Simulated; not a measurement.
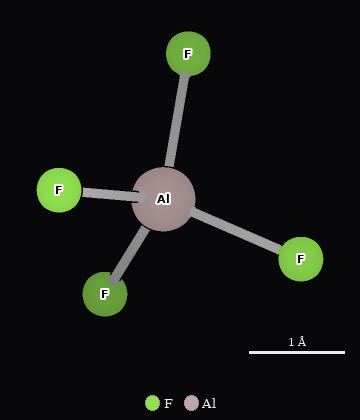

Figure 1. The structure as given in the input (ball-and-stick view, seen at a tilt). Sticks mark near contacts. Bond lengths as drawn: Al–F 1.68 Å.

**Frequency calculation of AlF4 (charge −1)**

The run: frequency calculation of AlF4, charge −1, SMILES [F][Al-]([F])([F])[F]. Method and program: HF/6-31G*, RHF.

The geometry was optimised with HF/6-31G*. Figures and captions count atoms from 1; the log counts them from 0 in places.

The input
```yaml
basis:
  gaussian:
    orbitals: "6-31G*"
crystal:
  periodic: [false, false, false]
  atoms:
    - {symbol: F, position_ang: [-0.100781, -0.291924, 1.648212]}
    - {symbol: Al, position_ang: [-0.000020, 0.000001, -0.000000]}
    - {symbol: F, position_ang: [-1.333486, 0.889445, -0.492678]}
    - {symbol: F, position_ang: [0.034263, -1.459462, -0.825088]}
    - {symbol: F, position_ang: [1.399924, 0.861940, -0.330445]}
total_charge: -1
magnetization:
  spin_polarized: false
hamiltonian:
  xc: hf
phonons:
  temperatures:
    t_min: 298.15
    t_max: 298.15
    t_step: 1
```

Launched with:
```bash
dft run in.yaml --threads 1 --pin off --max-ram 3480MiB --events-out events.jsonl --progress --plain --runs-dir runs
```

Output
```
Functional definition: HF
  name "HF"
  exchange = exact_x
  correlation = 0
702 factors; integrals over basis functions are off by at most 1.9e-4 eV
mean field evaluation 1: about -17415.0821 eV, gradient 2.6e1 eV
mean field evaluation 2: about -17415.1238 eV, gradient 2.6e1 eV
mean field evaluation 4: about -17416.3644 eV, gradient 1.7e0 eV
mean field evaluation 8: about -17416.3726 eV, gradient 3.3e-4 eV
mean field -17416.37263730 eV, -640.0398891794 hartree, gradient 1.0e-5 eV, S^2 0.000000; 0 other end points of the search recorded, 0 dependent functions left out
the calculation of the forces begins
reference -17416.37263730 eV, -640.0398891794 hartree; 25, 25 occupied and 54, 54 virtual orbitals, 702 factors
these checks for a lower state are left out or cut short: stability, starts, cluster_reference, orbital_swaps, neighbouring_geometries, increment
702 factors; integrals over basis functions are off by at most 1.9e-4 eV
mean field evaluation 16: about -17416.3726 eV, gradient 6.9e-5 eV
mean field -17416.37262986 eV, -640.0398889059 hartree, gradient 9.1e-7 eV, S^2 0.000000; 0 other end points of the search recorded, 0 dependent functions left out
the calculation of the forces begins
reference -17416.37262986 eV, -640.0398889059 hartree; 25, 25 occupied and 54, 54 virtual orbitals, 702 factors
these checks for a lower state are left out or cut short: stability, starts, cluster_reference, orbital_swaps, neighbouring_geometries, increment
702 factors; integrals over basis functions are off by at most 1.9e-4 eV
mean field -17416.37262988 eV, -640.0398889068 hartree, gradient 9.0e-7 eV, S^2 0.000000; 0 other end points of the search recorded, 0 dependent functions left out
the calculation of the forces begins
reference -17416.37262988 eV, -640.0398889068 hartree; 25, 25 occupied and 54, 54 virtual orbitals, 702 factors
these checks for a lower state are left out or cut short: stability, starts, cluster_reference, orbital_swaps, neighbouring_geometries, increment
702 factors; integrals over basis functions are off by at most 1.9e-4 eV
mean field evaluation 32: about -17416.3726 eV, gradient 1.4e-6 eV
mean field -17416.37259015 eV, -640.0398874466 hartree, gradient 1.4e-6 eV, S^2 0.000000; 0 other end points of the search recorded, 0 dependent functions left out
the calculation of the forces begins
reference -17416.37259015 eV, -640.0398874466 hartree; 25, 25 occupied and 54, 54 virtual orbitals, 702 factors
these checks for a lower state are left out or cut short: stability, starts, cluster_reference, orbital_swaps, neighbouring_geometries, increment
702 factors; integrals over basis functions are off by at most 1.9e-4 eV
mean field -17416.37259027 eV, -640.0398874511 hartree, gradient 1.2e-6 eV, S^2 0.000000; 0 other end points of the search recorded, 0 dependent functions left out
the calculation of the forces begins
reference -17416.37259027 eV, -640.0398874511 hartree; 25, 25 occupied and 54, 54 virtual orbitals, 702 factors
these checks for a lower state are left out or cut short: stability, starts, cluster_reference, orbital_swaps, neighbouring_geometries, increment
702 factors; integrals over basis functions are off by at most 1.9e-4 eV
mean field -17416.37250801 eV, -640.0398844280 hartree, gradient 2.9e-6 eV, S^2 0.000000; 0 other end points of the search recorded, 0 dependent functions left out
the calculation of the forces begins
reference -17416.37250801 eV, -640.0398844280 hartree; 25, 25 occupied and 54, 54 virtual orbitals, 702 factors
these checks for a lower state are left out or cut short: stability, starts, cluster_reference, orbital_swaps, neighbouring_geometries, increment
702 factors; integrals over basis functions are off by at most 1.9e-4 eV
mean field -17416.37250796 eV, -640.0398844263 hartree, gradient 2.9e-6 eV, S^2 0.000000; 0 other end points of the search recorded, 0 dependent functions left out
the calculation of the forces begins
reference -17416.37250796 eV, -640.0398844263 hartree; 25, 25 occupied and 54, 54 virtual orbitals, 702 factors
these checks for a lower state are left out or cut short: stability, starts, cluster_reference, orbital_swaps, neighbouring_geometries, increment
702 factors; integrals over basis functions are off by at most 1.9e-4 eV
mean field -17416.37262443 eV, -640.0398887065 hartree, gradient 2.8e-6 eV, S^2 0.000000; 0 other end points of the search recorded, 0 dependent functions left out
the calculation of the forces begins
reference -17416.37262443 eV, -640.0398887065 hartree; 25, 25 occupied and 54, 54 virtual orbitals, 702 factors
these checks for a lower state are left out or cut short: stability, starts, cluster_reference, orbital_swaps, neighbouring_geometries, increment
702 factors; integrals over basis functions are off by at most 1.9e-4 eV
mean field evaluation 64: about -17416.3726 eV, gradient 9.9e-7 eV
mean field -17416.37262448 eV, -640.0398887084 hartree, gradient 9.9e-7 eV, S^2 0.000000; 0 other end points of the search recorded, 0 dependent functions left out
the calculation of the forces begins
reference -17416.37262448 eV, -640.0398887084 hartree; 25, 25 occupied and 54, 54 virtual orbitals, 702 factors
these checks for a lower state are left out or cut short: stability, starts, cluster_reference, orbital_swaps, neighbouring_geometries, increment
702 factors; integrals over basis functions are off by at most 1.9e-4 eV
mean field -17416.37259288 eV, -640.0398875471 hartree, gradient 1.4e-6 eV, S^2 0.000000; 0 other end points of the search recorded, 0 dependent functions left out
the calculation of the forces begins
reference -17416.37259288 eV, -640.0398875471 hartree; 25, 25 occupied and 54, 54 virtual orbitals, 702 factors
these checks for a lower state are left out or cut short: stability, starts, cluster_reference, orbital_swaps, neighbouring_geometries, increment
702 factors; integrals over basis functions are off by at most 1.9e-4 eV
mean field -17416.37259295 eV, -640.0398875495 hartree, gradient 1.2e-6 eV, S^2 0.000000; 0 other end points of the search recorded, 0 dependent functions left out
the calculation of the forces begins
reference -17416.37259295 eV, -640.0398875495 hartree; 25, 25 occupied and 54, 54 virtual orbitals, 702 factors
Total energy: -17416.37263730 eV, -640.0398891794 hartree
Atom 0 at    -0.100781    -0.291924     1.648212 Å, force    -0.000001     0.000003    -0.000010 eV/Å
Atom 1 at    -0.000020     0.000001     0.000000 Å, force     0.000014    -0.000006    -0.000011 eV/Å
Atom 2 at    -1.333486     0.889445    -0.492678 Å, force     0.000008    -0.000006     0.000005 eV/Å
Atom 3 at     0.034263    -1.459462    -0.825088 Å, force     0.000002     0.000024     0.000012 eV/Å
Atom 4 at     1.399924     0.861940    -0.330445 Å, force    -0.000021    -0.000016     0.000004 eV/Å
Dipole moment:    -0.000000     0.000000     0.000000 e Å
Vibrations: 218.81 218.82 332.70 332.70 332.70 668.84 863.65 863.65 863.65 cm⁻¹, zero-point energy 0.291086 eV
```

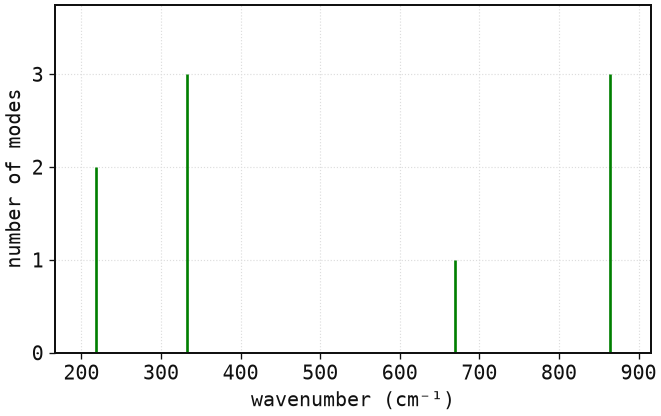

Figure 2. Harmonic vibrational wavenumbers from the force constants; neighbouring modes closer than 3 cm⁻¹ are counted in one stick. 9 modes from 219 to 864 cm⁻¹, none imaginary.

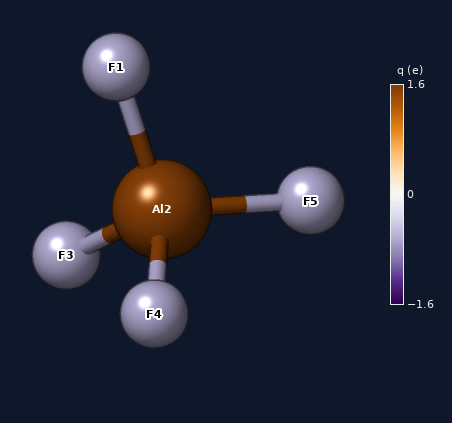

Figure 3. Mulliken charges, as the colour of each atom (ball-and-stick view, seen at a tilt; atoms are numbered from 1 in the order of the input; Mulliken charges depend strongly on the basis). By element: F −0.63 and Al +1.54 e.

Results in brief

- outcome: converged
- total energy: −640.039889 hartree
- basis functions: 79
- largest force: 0.000 eV/Å
- zero-point energy: 0.010697 hartree
- wavenumbers, lowest and highest: 219 and 864 cm⁻¹
- hardware: 1 thread of Intel Xeon @ 2.90GHz (Ice Lake), 16 GiB of memory available, shared host
- wall time: 8.1 s
- peak memory: 0.15 GiB
